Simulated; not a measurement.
```yaml
atoms:
  - { symbol: C, position_ang: [-1.3086, -1.6668, 1.9857] }
  - { symbol: B, position_ang: [-0.4769, -2.2345, 1.0792] }
  - { symbol: Ga, position_ang: [0.5228, -0.3874, 1.8645] }
  - { symbol: H, position_ang: [-2.0695, -1.3373, 2.6739] }
  - { symbol: H, position_ang: [-0.2900, 0.5056, 2.9967] }
  - { symbol: H, position_ang: [0.0648, -2.9130, 0.2602] }
```

Geometry: PBE0-D3(BJ)/def2-SVPD.

Method: isolated molecule in a Gaussian basis; Kohn-Sham density functional theory, functional PBE0.

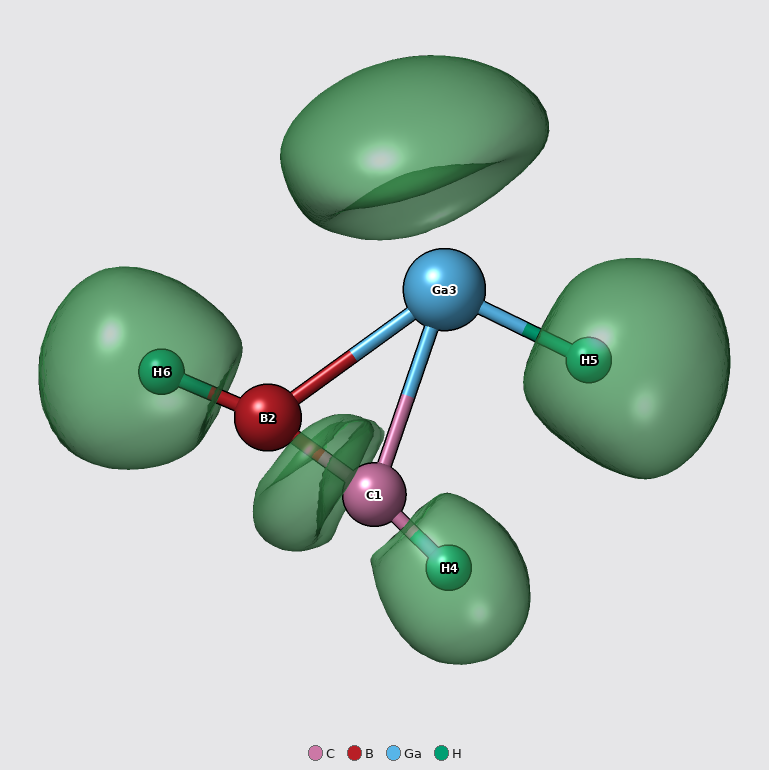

CH3BGa (charge −1). Isosurface of the ELF at 0.8 (green), seen across its widest extent. Only the valence region is drawn (cores and ρ < 0.01 e/Å³ removed).

### Where are the electrons localised?

The surface consists of one region between bonded B–C atoms (shared pairs), three regions around hydrogen nuclei and one lobe on Ga, pointing away from the bonds (lone pairs).

Values along some short contacts:
C–B (1.35 Å): the ELF peaks at about 0.85 between the atoms (localised, covalent bonding). C–Ga (2.24 Å): the ELF peaks at about 0.80 in the valence shell of C, 0.7 Å from its nucleus, and is about 0.40 at the midpoint.

Run time: the run behind this (6 atoms in its input) took 9.3 s of wall time on one thread of Arm Neoverse N1. The command was `dft run input.yaml --threads 1 --pin off --max-ram 2610MiB --events-out events.jsonl --progress --plain --runs-dir runs`. The host was shared, so the time is rough. The program was a development build.
